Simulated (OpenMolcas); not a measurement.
# quartet OH, step by step

Wanted: a single-point energy (UHF/3-21G), then a single-point energy (CASSCF(3,3)/3-21G), then a single-point energy (CASPT2(3,3)/3-21G), then a single-point energy (SC-NEVPT2(3,3)/3-21G), then the energy (MRCI(3,3)/3-21G) of quartet OH. 

The results are computed with OpenMolcas 26.06.

### 1 The molecule

OH has 2 atoms, charge 0, and is taken as a quartet. As SMILES of the parent species, `[OH]`. The shape is that of a GFN2-xTB optimisation. That shape belongs to the parent species and isn't relaxed for this state.

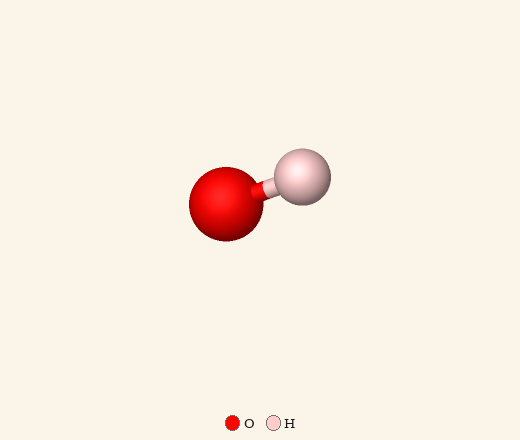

Viewed from a chosen angle; oxygen red, hydrogen pink.

### 2 A single-point energy at UHF/3-21G (run 1)

File step1.input:

```
>>> EXPORT MOLCAS_PRINT=2

&GATEWAY
  BasLib=$CurrDir
  Coord
  2
  angstrom
  O        0.411770      -0.131830       0.212430
  H       -0.411770       0.131830      -0.212430
  Basis=3-21G
  Group=NoSym

&SEWARD

&SCF
  UHF
  Spin=4
  Scramble=0.25
  PrOrbitals=1 1
```

The basis set 3-21G is read from a file made from the Basis Set Exchange's data (not shown).

The run is started by

```console
$ export MOLCAS_MEM=1860
$ pymolcas step1.input > step1.log
```

Standard output:

```text
--- Start Module: gateway ---
[...]
--- Stop Module: gateway /rc=_RC_ALL_IS_WELL_ ---
--- Start Module: seward ---
[...]
      Basis functions           11
--- Stop Module: seward /rc=_RC_ALL_IS_WELL_ ---
--- Start Module: scf ---
[...]
       Convergence after  15 Iterations
[...]
::    Total SCF energy                                -74.7008552017
[...]
      Total spin, S                                     1.5009108870
[...]
      Total electronic charge=    9.000000
      Total            charge=   -0.000000
[...]
      Dipole Moment (debye):
      Origin of the operator (angstrom)=    0.3630   -0.1162    0.1872
                   X=  1.8530E+00               Y= -5.9325E-01               Z=  9.5596E-01           Total=  2.1678E+00
      Quadrupole Moment (debye*angstrom):
[...]
--- Stop Module: scf /rc=_RC_ALL_IS_WELL_ ---
[...]
```

Wall time 1.6 s (1 thread of Arm Neoverse V2, shared host); peak memory 0.37 GiB.

### 3 A single-point energy at CASSCF(3,3)/3-21G (run 2)

File step2.input:

```
* HO CASSCF

&GATEWAY
  BasLib=$CurrDir
  Coord
  2
  angstrom
  O        0.411770      -0.131830       0.212430
  H       -0.411770       0.131830      -0.212430
  Basis=3-21G
  Group=NoSym

&SEWARD

&RASSCF
  FileOrb=$CurrDir/step1.UnaOrb
  Spin=4
  Nactel=3 0 0
  Inactive=3
  Ras2=3
  OrbListing=Nothing
  OrbAppear=Compact
```

The basis set 3-21G is read from a file made from the Basis Set Exchange's data (not shown).

The run is started by

```console
$ export MOLCAS_MEM=1860
$ pymolcas step2.input > step2.log
```

Standard output:

```text
--- Start Module: gateway ---
[...]
--- Stop Module: gateway /rc=_RC_ALL_IS_WELL_ ---
--- Start Module: seward ---
[...]
      Basis functions           11
--- Stop Module: seward /rc=_RC_ALL_IS_WELL_ ---
--- Start Module: rasscf ---
[...]
      Number of active orbitals                  3
[...]
      Spin quantum number                      1.5
[...]
      Active orbitals                            3
[...]
      Number of CSFs                             1
[...]
      Number of root(s) required                 1
[...]
      Convergence after  9 iterations
[...]
      printout of CI-coefficients larger than  0.05 for root  1
      energy=     -74.697201
      conf/sym  111     Coeff  Weight
             1  uuu   1.00000 1.00000
      Natural orbitals and occupation numbers for root  1
      sym 1:   1.000000   1.000000   1.000000
      ************************************************************************************************************************
      *                                                    Final results                                                     *
[...]
::    RASSCF root number  1 Total energy:    -74.69720123
[...]
      Total electronic charge=    9.000000
      Total            charge=   -0.000000
[...]
      Dipole Moment (debye):
      Origin of the operator (angstrom)=    0.3630   -0.1162    0.1872
                   X=  1.8294E+00               Y= -5.8569E-01               Z=  9.4377E-01           Total=  2.1402E+00
      Quadrupole Moment (debye*angstrom):
[...]
--- Stop Module: rasscf /rc=_RC_ALL_IS_WELL_ ---
[...]
```

It took 1.5 s on 1 thread of Arm Neoverse V2, shared host; peak memory 0.37 GiB.

### 4 The energy at CASPT2(3,3)/3-21G (run 3)

File step3.inp:

```
&gateway
 baslib=$CurrDir
 coord
 2
 angstrom
 O        0.411770      -0.131830       0.212430
 H       -0.411770       0.131830      -0.212430
 basis=3-21G
 group=NoSym

&seward

&rasscf
 fileorb=$CurrDir/step2.RasOrb
 spin=4
 nactel=3 0 0
 inactive=3
 ras2=3
 orblisting=Nothing
 orbappear=Compact

&caspt2
 imaginary=0.1
 frozen=1
```

The basis set 3-21G is read from a file made from the Basis Set Exchange's data (not shown).

The run is started by

```console
$ export MOLCAS_MEM=1860
$ pymolcas step3.inp > step3.log
```

Standard output:

```text
--- Start Module: gateway ---
[...]
--- Stop Module: gateway /rc=_RC_ALL_IS_WELL_ ---
[...]
      Basis functions           11
[...]
--- Start Module: rasscf ---
[...]
      Number of active orbitals                  3
[...]
      Spin quantum number                      1.5
[...]
      Active orbitals                            3
[...]
      Number of CSFs                             1
[...]
      Number of root(s) required                 1
[...]
      Convergence after  4 iterations
[...]
      printout of CI-coefficients larger than  0.05 for root  1
      energy=     -74.697201
      conf/sym  111     Coeff  Weight
             1  uuu   1.00000 1.00000
      Natural orbitals and occupation numbers for root  1
      sym 1:   1.000000   1.000000   1.000000
      ************************************************************************************************************************
      *                                                    Final results                                                     *
[...]
::    RASSCF root number  1 Total energy:    -74.69720123
[...]
      Total electronic charge=    9.000000
      Total            charge=   -0.000000
[...]
      Dipole Moment (debye):
      Origin of the operator (angstrom)=    0.3630   -0.1162    0.1872
                   X=  1.8294E+00               Y= -5.8569E-01               Z=  9.4377E-01           Total=  2.1402E+00
      Quadrupole Moment (debye*angstrom):
[...]
--- Stop Module: rasscf /rc=_RC_ALL_IS_WELL_ ---
--- Start Module: caspt2 ---
[...]
 ###    WARNING: User changed nr of frozen orbitals.                         ###
 ###############################################################################
[...]
      E2 (Variational):          -0.0599724115
      Total energy:             -74.7571736386
[...]
      Reference weight:           0.98703
[...]
::    CASPT2 Root  1     Total energy:    -74.75717364
[...]
--- Stop Module: caspt2 /rc=_RC_ALL_IS_WELL_ ---
[...]
```

Wall time 1.5 s (1 thread of Arm Neoverse V2, shared host); peak memory 0.37 GiB.

### 5 The energy at SC-NEVPT2(3,3)/3-21G (run 4)

File step4.inp:

```
&GATEWAY
 BasLib=$CurrDir
 Coord
 2
 angstrom
 O        0.411770      -0.131830       0.212430
 H       -0.411770       0.131830      -0.212430
 Basis=3-21G
 Group=NoSym

&SEWARD

&RASSCF
 FileOrb=$CurrDir/step2.RasOrb
 Spin=4
 Nactel=3 0 0
 Inactive=3
 Ras2=3
 OrbListing=Nothing
 OrbAppear=Compact

&CASPT2
 SC-NEVPT2
 Frozen=1
```

The basis set 3-21G is read from a file made from the Basis Set Exchange's data (not shown).

The run is started by

```console
$ export MOLCAS_MEM=1860
$ pymolcas step4.inp > step4.log
```

Standard output:

```text
--- Start Module: gateway ---

                                              &GATEWAY

                       available to each process: 1.9 GB of memory, 1 thread

 Basis Set     1 Label: O.3-21G
 Basis set is read from library:.
 basistype.tbl is not found

 Basis Set     2 Label: H.3-21G
 Basis set is read from library:.
 basistype.tbl is not found

++    Symmetry information:
      ---------------------

                    Character Table for C1

                             E
                    a        1  x, y, xy, Rz, z, xz, Ry, yz, Rx, I
--

++    Basis set information:
      ----------------------

      Basis set label: O.3-21G.........

      Electronic valence basis set:
      ------------------
      Associated Effective Charge   8.000000 au
      Associated Actual Charge      8.000000 au
      Nuclear Model: Point charge

      Shell  nPrim  nBasis  Cartesian Spherical Contaminant
         s       6       3        X
         p       3       2        X

      Basis set label: H.3-21G.........

[... 71 lines left out ...]
      Nuclear repulsion energy =    4.39400762
[... 76 lines left out ...]
      Convergence after  4 iterations
[... 10 lines left out ...]
      printout of CI-coefficients larger than  0.05 for root  1
[... 1 line left out ...]
      conf/sym  111     Coeff  Weight
[... 6 lines left out ...]
      *                                                    Final results                                                     *
[... 6 lines left out ...]
      RASSCF energy for state  1                    -74.69720123
[... 12 lines left out ...]
::    RASSCF root number  1 Total energy:    -74.69720123
[... 29 lines left out ...]
      Dipole Moment (debye):
[... 28 lines left out ...]
      Spin density orbitals for root   1 are written to the SPDORB.1 file
[... 56 lines left out ...]
      Imaginary shift                            0.00
[... 11 lines left out ...]
++ NEVPT2 computation for group   1

********************************************************************************
 Multi-State initialization phase begins for group   1
--------------------------------------------------------------------------------
********************************************************************************
 Compute H0 matrices for state    1
--------------------------------------------------------------------------------
--------------------------------------------------------------------------------
 H0 matrices have been computed.

********************************************************************************
  NEVPT2 EQUATION SOLUTION
--------------------------------------------------------------------------------
 ###############################################################################
 ###    Location: AixRd                                                      ###
 ###    File: LUCIEX                                                         ###
 ###    Premature abort while reading buffer from disk                       ###
 ###    End of file reached                                                  ###
 ###############################################################################

--- Stop Module: caspt2 /rc=-6 ---

.########################.
.# Non-zero return code #.
.########################.

    Timing: Wall=1.32 User=1.01 System=0.29
```

Run time: 1.5 s. Hardware: 1 thread of Arm Neoverse V2, shared host; peak memory 0.37 GiB.

The program stopped with an error.

### 6 The energy at MRCI(3,3)/3-21G (run 5)

File step5.input:

```
&GATEWAY
  BasLib
  $CurrDir
  Coord
  2
  angstrom
  O        0.411770      -0.131830       0.212430
  H       -0.411770       0.131830      -0.212430
  Basis
  3-21G
  Group
  NoSym

&SEWARD

&RASSCF
  FileOrb
  $CurrDir/step2.RasOrb
  Spin
  4
  Nactel
  3 0 0
  Inactive
  3
  Ras2
  3
  OrbListing
  Nothing
  OrbAppear
  Compact

&MOTRA
  LumOrb
  Frozen
  1

&GUGA
  Electrons
  7
  Spin
  4
  Inactive
  2
  Active
  3
  CIAll
  1

&MRCI
  SDCI
```

The basis set 3-21G is read from a file made from the Basis Set Exchange's data (not shown).

The run is started by

```console
$ export MOLCAS_MEM=1860
$ pymolcas step5.input > step5.log
```

Standard output:

```text
--- Start Module: gateway ---
[...]
--- Stop Module: gateway /rc=_RC_ALL_IS_WELL_ ---
[...]
      Basis functions           11
[...]
      Number of active orbitals                  3
[...]
      Spin quantum number                      1.5
[...]
      Active orbitals                            3
[...]
      Number of CSFs                             1
[...]
      Number of root(s) required                 1
[...]
      Convergence after  4 iterations
[...]
      printout of CI-coefficients larger than  0.05 for root  1
      energy=     -74.697201
      conf/sym  111     Coeff  Weight
             1  uuu   1.00000 1.00000
      Natural orbitals and occupation numbers for root  1
      sym 1:   1.000000   1.000000   1.000000
      ************************************************************************************************************************
      *                                                    Final results                                                     *
[...]
::    RASSCF root number  1 Total energy:    -74.69720123
[...]
      Dipole Moment (debye):
      Origin of the operator (angstrom)=    0.3630   -0.1162    0.1872
                   X=  1.8294E+00               Y= -5.8569E-01               Z=  9.4377E-01           Total=  2.1402E+00
      Quadrupole Moment (debye*angstrom):
[...]
      *** WARNING: Default frozen orbitals is overwritten by user input.
      *** Default values:   1
[...]
--- Start Module: guga ---
[...]
--- Stop Module: guga /rc=_RC_ALL_IS_WELL_ ---
--- Start Module: mrci ---
[...]
       (But an ACPF correction will be computed)
       USE THE DEFAULT ACPF G-VALUE GFAC=  0.28571428571428570
[...]
                      CI ENERGY:   -74.76263200
[...]
                ACPF CORRECTION:    -0.00076339
[...]
      Total electronic charge=    9.000000
      Total            charge=    0.000000
[...]
     ACPF CORRECTION:     -0.00076339
[...]
  CI State   1     Total energy:    -74.76263200     QDav:     -0.00107376     QACPF:     -0.00076339
[...]
--- Stop Module: mrci /rc=_RC_ALL_IS_WELL_ ---
[...]
```

Run time: 1.6 s. Hardware: 1 thread of Arm Neoverse V2, shared host; peak memory 0.37 GiB.

### 7 Results

```
                                                quantity                value
                          run 1, UHF/3-21G: total energy         -74.70086 Eh
                         run 1, UHF/3-21G: dipole moment               2.17 D
    run 1, UHF/3-21G: HOMO energy (highest over α and β)             -4.01 eV
     run 1, UHF/3-21G: LUMO energy (lowest over α and β)              1.42 eV
                                  run 1, UHF/3-21G: ⟨S²⟩                3.754
                  run 2, CASSCF(3,3)/3-21G: total energy         -74.69720 Eh
run 2, CASSCF(3,3)/3-21G: dipole moment (CASSCF density)               2.14 D
                  run 3, CASPT2(3,3)/3-21G: total energy         -74.75717 Eh
run 3, CASPT2(3,3)/3-21G: dipole moment (CASSCF density)               2.14 D
                    run 5, MRCI(3,3)/3-21G: total energy         -74.76263 Eh
  run 5, MRCI(3,3)/3-21G: dipole moment (CASSCF density)               2.14 D
                             run 4, SC-NEVPT2(3,3)/3-21G  no result (crashed)
```

What this shows: 1 of the 5 runs did not end normally.
